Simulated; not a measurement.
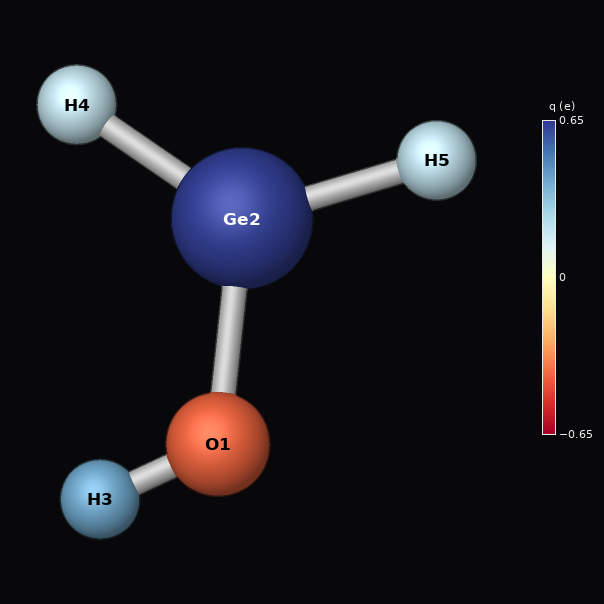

Atoms are coloured by their Mulliken charges. State: charge +1, singlet. The computed structure is the end point of a PBE0-D4/def2-TZVP optimisation. No frequency run is at hand to confirm it as a minimum. Level of theory: RKS PBE0-D4/def2-TZVP.

Which atom carries the highest charge (most positive or least negative)?

Ge2 (0.62 e).

And the lowest?

O1 (−0.41 e).

Give the Mulliken charges atom by atom.

| atom | value (e) |
| --- | --- |
| O1 | −0.41 |
| Ge2 | 0.62 |
| H3 | 0.39 |
| H4 | 0.19 |
| H5 | 0.20 |

Mulliken values depend strongly on the basis set and can even reverse the polarity of a bond.

Cost: the PBE0-D4/def2-TZVP relaxation behind this (5 atoms in its input) took 8 s (wall time) on 2 threads of Arm Neoverse V2. The host was shared, so the time is rough. The program was a development build.
